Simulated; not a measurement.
**AlGeH$_{6}$Br: single-point calculation**

System: AlGeH$_{6}$Br, SMILES [AlH2][Br].[GeH4].
Method: RPA (PBE)/def2-SVPD, RKS.

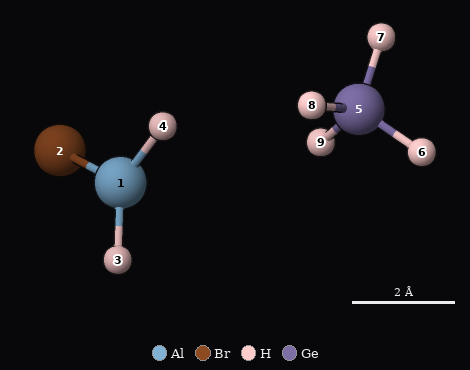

Fig. 1: The structure (ball-and-stick view, seen at a tilt; atoms are numbered from 1 in the order of the input). Sticks mark near contacts.

Input:
```yaml
crystal:
  periodic: [false, false, false]
  atoms:
    - symbol: Al
      position_ang: [-0.162120, -0.049650, -0.105250]
    - symbol: Br
      position_ang: [1.671080, 0.511650, 1.084750]
    - symbol: H
      position_ang: [-0.575420, -1.569750, -0.134150]
    - symbol: H
      position_ang: [-0.933520, 1.107750, -0.845350]
    - symbol: Ge
      position_ang: [-5.406020, 2.007610, -2.658190]
    - symbol: H
      position_ang: [-6.836590, 1.503430, -2.428960]
    - symbol: H
      position_ang: [-5.373190, 3.534650, -2.515240]
    - symbol: H
      position_ang: [-4.945830, 1.616270, -4.068350]
    - symbol: H
      position_ang: [-4.468560, 1.376600, -1.620570]
basis:
  gaussian:
    orbitals: def2-SVPD
hamiltonian:
  xc: pbe
correlation:
  method: rpa
  frozen_orbitals: {Al: 5, Br: 9, Ge: 9, H: 0}
```

Machine: 1 thread of Intel Xeon @ 2.50GHz (Skylake/Cascade Lake), 189 GiB of memory available, shared host.

Launch command:
```bash
dft run job.yaml --threads 1 --pin off --max-ram 2610MiB --events-out events.jsonl --progress --plain --runs-dir runs
```

The program's output:
```
Functional definition: PBE
  name "PBE"
  parameter kappa = 0.804
  parameter beta = 0.06672455060314922
  exchange = pbe_x(kappa = kappa, mu = beta*pi^2/3)
  correlation = pbe_c(beta = beta)
1442 factors; integrals over basis functions are off by at most 1.2e-3 eV
mean field evaluation 1: about -133217.3695 eV, gradient 2.7e1 eV
mean field evaluation 2: about -133217.3654 eV, gradient 2.7e1 eV
mean field evaluation 4: about -133218.9732 eV, gradient 5.5e0 eV
mean field evaluation 8: about -133219.0237 eV, gradient 4.7e-2 eV
mean field evaluation 16: about -133219.0237 eV, gradient 2.9e-6 eV
mean field -133219.02372898 eV, -4895.7088229426 hartree, gradient 2.9e-6 eV, S^2 0.000000; 0 other end points of the search recorded, 0 dependent functions left out
23 core orbitals not correlated: weight in the atoms' cores, before any rotation towards them, 1.000 or more for the frozen orbitals, at most 0.000 for the correlated occupied ones
reference -133132.73839629 eV, -4892.5378954525 hartree; 20, 20 occupied and 108, 108 virtual orbitals, 1442 factors
Total energy: -133157.74106932 eV, -4893.4567267390 hartree
```

Key numbers:

```json
{"quantity": "outcome", "value": "converged"}
{"quantity": "total energy", "value": "−4893.456727 hartree"}
{"quantity": "SCF energy", "value": "−4895.708825 hartree"}
{"quantity": "correlation energy", "value": "−0.918831 hartree"}
{"quantity": "basis functions", "value": "151"}
{"quantity": "SCF solution under orbital rotations", "value": "stable"}
{"quantity": "wall time", "value": "20 s"}
{"quantity": "peak memory", "value": "0.3 GiB"}
```
